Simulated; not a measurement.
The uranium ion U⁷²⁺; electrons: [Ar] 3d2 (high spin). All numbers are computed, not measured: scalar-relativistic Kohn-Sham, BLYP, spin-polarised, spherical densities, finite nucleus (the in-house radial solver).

```
Z 92
configuration [Ar] 3d2
relativity scalar-relativistic
functional b88,lyp
spin polarised
nucleus finite rms 5.8571 fm
c 137.035999084
```

Wanted: the number of electrons inside radius r (solid) and the radial density 4πr²ρ (dashed).

The count levels off at 20 electrons. Half of them lie within 0.0796 bohr, 90 % within 0.182 bohr and 99 % within 0.260 bohr. The radial density has minima at 0.0176 and 0.0879 bohr, where the count stands at 1.9 and 10.7; these part the shells that the density resolves.

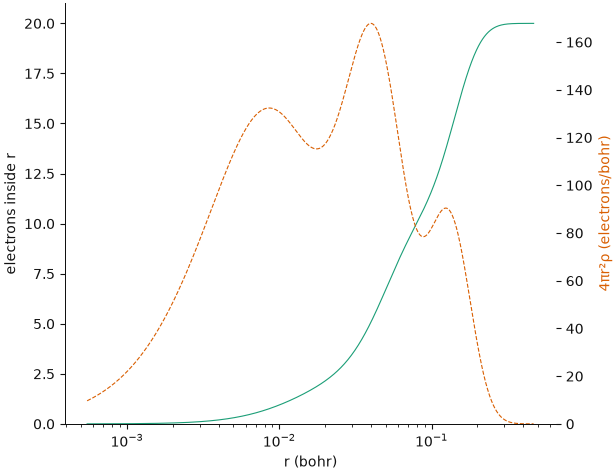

Cost: the run behind this needed 0.1 s (wall time) on one thread (processor not recorded).
